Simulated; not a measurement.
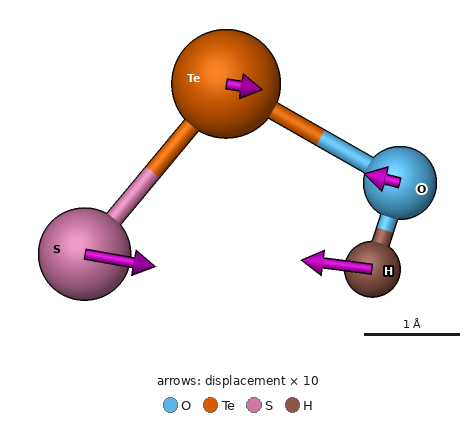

This is a relaxation of HTeSO (charge −1). The starting structure is drawn; purple arrows show the displacements, 10 times their true length. The two geometries are superimposed by the best rigid fit.

The picture is a ball-and-stick view, seen face on.

The calculation used an electronic-structure code, RKS PBE0-D4/def2-TZVPD. (force threshold 0.005 eV/Å; at most 200 steps)

### What did the optimiser do to the structure, and how much energy did it gain?

After 4 accepted moves (5 points after the start) the energy has fallen by 0.046 eV. The largest force component goes from 0.91 to 0.0013 eV/Å. The line search rejected the trial step at point 4 of the run, counted from 0. The largest moves after the best rigid fit, 0.077 Å, are those of S and H atoms. Largest moves by element: S 0.077 Å, H 0.077 Å, O 0.040 Å, Te 0.040 Å. Near-neighbour distances that change, for instance: O–Te 2.109 → 2.033 Å, S–Te 2.331 → 2.313 Å, H–O 0.954 → 0.966 Å. Cost: 24 s on 2 threads of Arm Neoverse V1, with other jobs on the host.
